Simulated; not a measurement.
Consider 1T-NiTe2 monolayer.

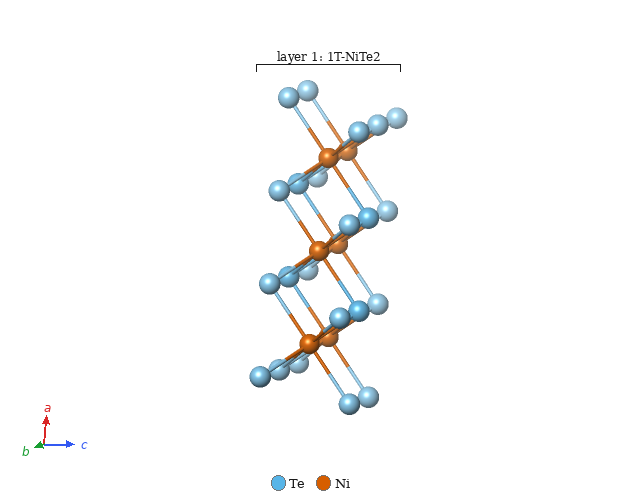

The structure (tellurium blue, nickel orange). 2×1×1 cells are drawn. Some periodic images of atoms are drawn too.

The cell holds 3 atoms: 2 Te and 1 Ni. Cell: a = 3.669 Å, b = 3.669 Å, c = 20.869 Å, α = 90.0°, β = 90.0°, γ = 120.0°. Vacuum lies along c.

```xyz
3
Lattice="3.6695 0.0000 0.0000 -1.8347 3.1779 0.0000 0.0000 0.0000 20.8693" Properties=species:S:1:pos:R:3
Te    1.8347    1.0593    9.0000
Ni    0.0000    0.0000   10.4347
Te    0.0000    2.1186   11.8693
```

Method: plane-wave DFT, PBE-D3(BJ), built-in PAW. Run with cutoff 420 eV, 12×12×1 k-mesh, smearing width 0.02585 eV, 1 layers, stack 1T-NiTe2 monolayer. This run has no spin polarisation, although Ni can carry a moment. The main runs have no spin polarisation; a magnetic state could lie lower and would change these results. Spin-orbit coupling is left out, which matters for the bands of elements this heavy.

**Question.** What does the calculation give for the electronic bands?

An even count of 50 valence electrons could fill 25 bands, but bands overlap in energy here, so the system is a metal. Of the bands kept, 3 cross the Fermi level on this path.

The electronic bands at the labelled points (eV, zero at the Fermi level):

```tsv
point	band 22	band 23	band 24	band 25	band 26	band 27	band 28	band 29
Γ	-1.92	-1.17	0.78	0.78	1.91	1.91	3.72	4.13
M	-2.21	-2.12	-1.99	-1.82	0.73	1.35	3.19	5.18
K	-2.96	-2.24	-1.68	-1.68	0.20	0.20	4.17	6.21
Γ	-1.92	-1.17	0.78	0.78	1.91	1.91	3.72	4.13
```

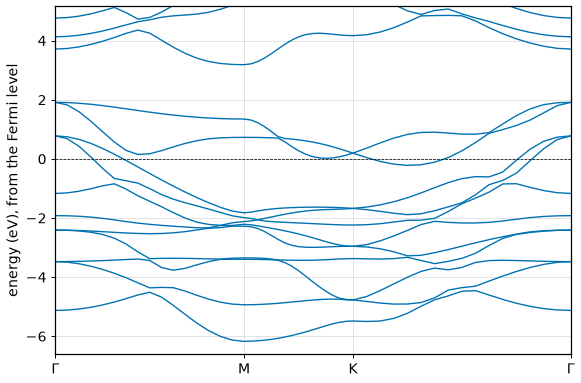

Electronic bands along the path.

Measured cost of this study's runs, whether or not they are used above (PBE-D3(BJ), NiTe2, 3 atoms, k-mesh 12×12×1, cutoff 420 eV), all on 2 threads of Intel Xeon Platinum 8259CL at 2.50GHz (Skylake/Cascade Lake), shared host:

| run | runs | wall time |
| --- | --- | --- |
| cell relaxation | 1 | 90 s |
| SCF, bands and DOS | 2 | 30 to 31 s each |
| SCF and bands | 3 | 15 to 16 s each |
| relaxation of atoms | 2 | 13 to 14 s each |
| SCF and bands (altered settings) | 2 | 15 to 17 s each |

[Logs are printed without paths, hosts, clocks, repeated set-up lines and the standing remarks that a program may print on its own settings, such as how far it seeks lower states.]

[Hosts, paths, dates, database ids (printed as entryN), source tags and the programs' standing remarks are cut or masked in the printed files.]

[Maps of the electrostatic potential energy from the program leave out the sawtooth potential of an applied field or a dipole correction, so their vacuum need not be flat; planar profiles and work functions include it.]
